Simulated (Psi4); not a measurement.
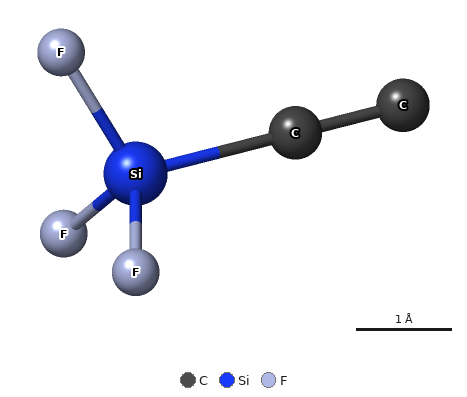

The structure (ball-and-stick view, seen at a tilt). Bond lengths as drawn: C–C 1.21 Å, C–Si 1.80 Å and F–Si 1.57 Å.

## Single-point calculation of C₂F₃Si

C₂F₃Si, multiplicity 2, computed with CAM-B3LYP/def2-SVP, UKS (Psi4 1.11).

The geometry comes from this level: PBE0-D4/def2-TZVP.

Input (c2f3si.inp):
```
memory 1600 MB

molecule system {
  0 2
  C     -0.330200    -2.361200     0.703200
  C     -0.165800    -1.214800     0.356500
  Si     0.078600     0.488400    -0.158600
  F     -1.011900     0.906200    -1.204900
  F      1.491100     0.664500    -0.816000
  F     -0.019800     1.452900     1.073600
  symmetry c1
}

set reference uks

energy("cam-b3lyp/def2-SVP")
print_variables()
```

Machine: 1 thread of Intel Xeon (Granite Rapids), 64 GiB of memory available, shared host.

Launch command:
```bash
psi4 -n 1 c2f3si.inp c2f3si.out
```

Output:
```
Psi4 1.11 release

   => Loading Basis Set <=

    Name: DEF2-SVP
    Role: ORBITAL
    Keyword: BASIS

         ---------------------------------------------------------
                                   SCF
                              UKS Reference
                        1 Threads,   1525 MiB Core
         ---------------------------------------------------------

  ==> Geometry <==

    Molecular point group: c1
    Full point group: C1

    Geometry (in Angstrom), charge = 0, multiplicity = 2:

       Center              X                  Y                   Z               Mass
    ------------   -----------------  -----------------  -----------------  -----------------
         C           -0.375852522013    -2.619940479460     0.792378098357    12.000000000000
         C           -0.211452522013    -1.473540479460     0.445678098357    12.000000000000
         SI           0.032947477987     0.229659520540    -0.069421901643    27.976926534650
         F           -1.057552522013     0.647459520540    -1.115721901643    18.998403162730
         F            1.445447477987     0.405759520540    -0.726821901643    18.998403162730
         F           -0.065452522013     1.194159520540     1.162778098357    18.998403162730

  Running in c1 symmetry.

  Rotational constants: A =      0.13704  B =      0.07687  C =      0.07687 [cm^-1]
  Rotational constants: A =   4108.41853  B =   2304.62952  C =   2304.59029 [MHz]
  Nuclear repulsion =  286.699050461002571

  Charge       = 0
  Multiplicity = 2
  Electrons    = 53
  Nalpha       = 27
  Nbeta        = 26

  ==> Algorithm <==

  SCF Algorithm Type is DF.
  DIIS enabled.
  MOM disabled.
  Fractional occupation disabled.
  Guess Type is SAD.
  Energy threshold   = 1.00e-06
  Density threshold  = 1.00e-06
  Integral threshold = 1.00e-12

  ==> Primary Basis <==

  Basis Set: DEF2-SVP
    Blend: DEF2-SVP
    Number of shells: 38
    Number of basis functions: 88
    Number of Cartesian functions: 94
    Spherical Harmonics?: true
    Max angular momentum: 2

  ==> DFT Potential <==

   => LibXC <=

    Version 7.1.2

   => Composite Functional: CAM-B3LYP <=

    CAM-B3LYP Hyb-GGA Exchange-Correlation Functional

    Deriv               =              1
    GGA                 =           TRUE
    Meta                =          FALSE

    Exchange Hybrid     =           TRUE
    MP2 Hybrid          =          FALSE

   => Exchange Functionals <=

    0.3500         Becke 88 [omega = 0.3300]
    0.4600   Short-range recipe for B88 functional - erf [omega = 0.3300]

   => Exact (HF) Exchange <=

    0.4600            HF,LR [omega = 0.3300]
    0.1900               HF

   => Correlation Functionals <=

    0.1900   Vosko, Wilk & Nusair (VWN5)
    0.8100   Lee, Yang & Parr

   => LibXC Density Thresholds  <==

    XC_HYB_GGA_XC_CAM_B3LYP:  1.00E-14

   => Molecular Quadrature <=

    Radial Scheme          =       TREUTLER
    Pruning Scheme         =           NONE
    Nuclear Scheme         =       TREUTLER

    Blocking Scheme        =         OCTREE
    BS radius alpha        =              1
    Pruning alpha          =              1
    Radial Points          =             75
    Spherical Points       =            302
    Total Points           =         129700
    Total Blocks           =           1051
    Max Points             =            256
    Max Functions          =             85
    Weights Tolerance      =       1.00E-15

   => Loading Basis Set <=

    Name: (DEF2-SVP AUX)
    Role: JKFIT
    Keyword: DF_BASIS_SCF

  ==> Integral Setup <==

  DFHelper Memory: AOs need 0.090 GiB; user supplied 0.878 GiB.
  SCF_SUBTYPE=INCORE selected. In-core MEM_DF algorithm will be used.
  Using in-core AOs.

  ==> MemDFJK: Density-Fitted J/K Matrices <==

    J tasked:                   Yes
    K tasked:                   Yes
    wK tasked:                  Yes
    Omega:                3.300E-01
    Memory [MiB]:               898
    Algorithm:                 Core
    Schwarz Cutoff:           1E-12
    Mask sparsity (%):       1.6012
    Fitting Condition:        1E-10

   => Auxiliary Basis Set <=

  Basis Set: (DEF2-SVP AUX)
    Blend: DEF2-UNIVERSAL-JKFIT
    Number of shells: 163
    Number of basis functions: 509
    Number of Cartesian functions: 612
    Spherical Harmonics?: true
    Max angular momentum: 4

  Cached 100.0% of DFT collocation blocks in 0.240 [GiB].

  Minimum eigenvalue in the overlap matrix is 1.6157358785E-03.
  Reciprocal condition number of the overlap matrix is 3.9581875856E-04.
    Using symmetric orthogonalization.

  ==> Pre-Iterations <==

  SCF Guess: Superposition of Atomic Densities via on-the-fly atomic UHF (no occupation information).

   -------------------------
    Irrep   Nso     Nmo
   -------------------------
     A         88      88
   -------------------------
    Total      88      88
   -------------------------

  ==> Iterations <==

                           Total Energy        Delta E     RMS |[F,P]|

   @DF-UKS iter SAD:  -663.87154465069511   -6.63872e+02   0.00000e+00
   @DF-UKS iter   1:  -664.55637162290657   -6.84827e-01   7.92999e-03 DIIS/ADIIS
   @DF-UKS iter   2:  -664.51654844377833    3.98232e-02   8.94473e-03 DIIS/ADIIS
   @DF-UKS iter   3:  -664.74509189553021   -2.28543e-01   1.30806e-03 DIIS/ADIIS
   @DF-UKS iter   4:  -664.75203580699213   -6.94391e-03   4.76021e-04 DIIS/ADIIS
   @DF-UKS iter   5:  -664.75294849524948   -9.12688e-04   1.53104e-04 DIIS/ADIIS
   @DF-UKS iter   6:  -664.75315396895201   -2.05474e-04   6.06040e-05 DIIS
   @DF-UKS iter   7:  -664.75328237608767   -1.28407e-04   3.69832e-05 DIIS
   @DF-UKS iter   8:  -664.75335467895638   -7.23029e-05   7.47328e-06 DIIS
   @DF-UKS iter   9:  -664.75335618370582   -1.50475e-06   1.87282e-06 DIIS
   @DF-UKS iter  10:  -664.75335624769264   -6.39868e-08   4.67499e-07 DIIS
  Energy and wave function converged.

  ==> Post-Iterations <==

   Electrons on quadrature grid:
      Nalpha   =   26.9999748175 ; deviation = -2.518e-05
      Nbeta    =   25.9999750060 ; deviation = -2.499e-05
      Ntotal   =   52.9999498234 ; deviation = -5.018e-05

   @Spin Contamination Metric:   3.256073562E-02
   @S^2 Expected:                7.500000000E-01
   @S^2 Observed:                7.825607356E-01
   @S   Expected:                5.000000000E-01
   @S   Observed:                5.000000000E-01

    Orbital Energies [Eh]
    ---------------------

    Alpha Occupied:

       1A    -66.334498     2A    -24.786327     3A    -24.786253
       4A    -24.786232     5A    -10.362270     6A    -10.296268
       7A     -5.489978     8A     -3.854069     9A     -3.854069
      10A     -3.851584    11A     -1.306396    12A     -1.274661
      13A     -1.274633    14A     -0.874414    15A     -0.694679
      16A     -0.616410    17A     -0.602796    18A     -0.602784
      19A     -0.548588    20A     -0.548583    21A     -0.531442
      22A     -0.524251    23A     -0.524227    24A     -0.504937
      25A     -0.484740    26A     -0.408819    27A     -0.408818

    Alpha Virtual:

      28A      0.009172    29A      0.009177    30A      0.101449
      31A      0.202128    32A      0.206187    33A      0.206203
      34A      0.234610    35A      0.386873    36A      0.407598
      37A      0.425430    38A      0.435301    39A      0.435314
      40A      0.518137    41A      0.518140    42A      0.592839
      43A      0.592850    44A      0.607369    45A      0.704908
      46A      0.704913    47A      0.818830    48A      0.875841
      49A      0.875867    50A      0.990999    51A      1.116122
      52A      1.218408    53A      1.218412    54A      1.258399
      55A      1.258422    56A      1.278389    57A      1.290620
      58A      1.398618    59A      1.398656    60A      1.487369
      61A      1.559587    62A      1.559589    63A      1.581801
      64A      1.581807    65A      1.747038    66A      1.747047
      67A      1.874802    68A      1.959290    69A      1.959291
      70A      2.226571    71A      2.537835    72A      2.537836
      73A      3.024717    74A      3.052486    75A      3.092159
      76A      3.092218    77A      3.100435    78A      3.100465
      79A      3.100946    80A      3.118893    81A      3.158054
      82A      3.158089    83A      3.276691    84A      3.386885
      85A      3.386900    86A      3.526527    87A      3.679040
      88A      3.679077

    Beta Occupied:

       1A    -66.334383     2A    -24.786368     3A    -24.786293
       4A    -24.786272     5A    -10.339306     6A    -10.296524
       7A     -5.489826     8A     -3.854000     9A     -3.854000
      10A     -3.851271    11A     -1.306465    12A     -1.274737
      13A     -1.274708    14A     -0.852711    15A     -0.690555
      16A     -0.612488    17A     -0.602926    18A     -0.602914
      19A     -0.548737    20A     -0.548732    21A     -0.524566
      22A     -0.524542    23A     -0.517247    24A     -0.505111
      25A     -0.394483    26A     -0.394481

    Beta Virtual:

      27A     -0.160442    28A      0.031023    29A      0.031030
      30A      0.101475    31A      0.202250    32A      0.209674
      33A      0.209689    34A      0.234936    35A      0.395389
      36A      0.433860    37A      0.437725    38A      0.437738
      39A      0.469139    40A      0.528553    41A      0.528558
      42A      0.599954    43A      0.599965    44A      0.614230
      45A      0.703915    46A      0.703920    47A      0.823519
      48A      0.875761    49A      0.875788    50A      0.994589
      51A      1.142265    52A      1.218283    53A      1.218287
      54A      1.258580    55A      1.258603    56A      1.278326
      57A      1.290520    58A      1.398653    59A      1.398691
      60A      1.487874    61A      1.575776    62A      1.575776
      63A      1.616948    64A      1.616953    65A      1.753990
      66A      1.753998    67A      1.874810    68A      1.974749
      69A      1.974750    70A      2.279415    71A      2.573779
      72A      2.573780    73A      3.052459    74A      3.059541
      75A      3.092085    76A      3.092144    77A      3.100327
      78A      3.100357    79A      3.100830    80A      3.122158
      81A      3.158206    82A      3.158241    83A      3.277095
      84A      3.386982    85A      3.386997    86A      3.527557
      87A      3.679004    88A      3.679041

    Final Occupation by Irrep:
              A
    DOCC [    26 ]
    SOCC [     1 ]
    NA   [    27 ]
    NB   [    26 ]

  @DF-UKS Final Energy:  -664.75335624769264

   => Energetics <=

    Nuclear Repulsion Energy =            286.6990504610025710
    One-Electron Energy =               -1490.6551991474079841
    Two-Electron Energy =                 586.4667257788862571
    DFT Exchange-Correlation Energy =     -47.2639333401735016
    Empirical Dispersion Energy =           0.0000000000000000
    VV10 Nonlocal Energy =                  0.0000000000000000
    Total Energy =                       -664.7533562476926363

  UHF NO Occupations:
  HONO-2 :   25  A 1.9919731
  HONO-1 :   26  A 1.9919729
  HONO-0 :   27  A 1.0000000
  LUNO+0 :   28  A 0.0080271
  LUNO+1 :   29  A 0.0080269
  LUNO+2 :   30  A 0.0001917
  LUNO+3 :   31  A 0.0000977

Computation Completed

Properties will be evaluated at   0.000000,   0.000000,   0.000000 [a0]

Properties computed using the SCF density matrix

 Multipole Moments:

 ------------------------------------------------------------------------------------
     Multipole            Electronic (a.u.)      Nuclear  (a.u.)        Total (a.u.)
 ------------------------------------------------------------------------------------

 L = 1.  Multiply by 2.5417464519 to convert [e a0] to [Debye]
 Dipole X            :          0.2261892           -0.3034592           -0.0772700
 Dipole Y            :          1.5760699           -2.1150673           -0.5389974
 Dipole Z            :         -0.4765522            0.6397464            0.1631942
 Magnitude           :                                                    0.5684375

 ------------------------------------------------------------------------------------

	total time  =          5 seconds =       0.08 minutes

  Variable Map:
  ----------------------------------------------------------------------------
  "CURRENT ENERGY"              =>    -664.753356247693
  "CURRENT REFERENCE ENERGY"    =>    -664.753356247693
  "DD SOLVATION ENERGY"         =>       0.000000000000
  "DFT FUNCTIONAL TOTAL ENERGY" =>    -664.753356247693
  "DFT TOTAL ENERGY"            =>    -664.753356247693
  "DFT VV10 ENERGY"             =>       0.000000000000
  "DFT XC ENERGY"               =>     -47.263933340174
  "GRID ELECTRONS ALPHA"        =>      26.999974817481
  "GRID ELECTRONS BETA"         =>      25.999975005951
  "GRID ELECTRONS TOTAL"        =>      52.999949823432
  "NUCLEAR REPULSION ENERGY"    =>     286.699050461003
  "ONE-ELECTRON ENERGY"         =>   -1490.655199147408
  "PCM POLARIZATION ENERGY"     =>       0.000000000000
  "PE ENERGY"                   =>       0.000000000000
  "SCF ITERATION ENERGY"        =>    -664.753356247693
  "SCF ITERATIONS"              =>      10.000000000000
  "SCF TOTAL ENERGY"            =>    -664.753356247693
  "TWO-ELECTRON ENERGY"         =>     586.466725778886
  "XC GRID RADIAL POINTS"       =>      75.000000000000
  "XC GRID SPHERICAL POINTS"    =>     302.000000000000
  "XC GRID TOTAL POINTS"        =>  129700.000000000000

  Array Variable Map:
  ----------------------------------------------------------------------------
  "CURRENT DIPOLE"              =>      -0.077269980361 ... 0.163194230587 1 by 3
  "SCF DIPOLE"                  =>      -0.077269980361 ... 0.163194230587 1 by 3
  "SCF TOTAL ENERGIES"          =>    -663.871544650695 ... -664.753356247693 1 by 11

    Psi4 run time: 0:00:05.08
```

Results in brief:

```tsv
quantity	value
outcome	converged
total energy	−664.753356 hartree
basis functions	88
⟨S²⟩	0.783
dipole moment	1.44 D
wall time	6 s
peak memory	0.55 GiB
```
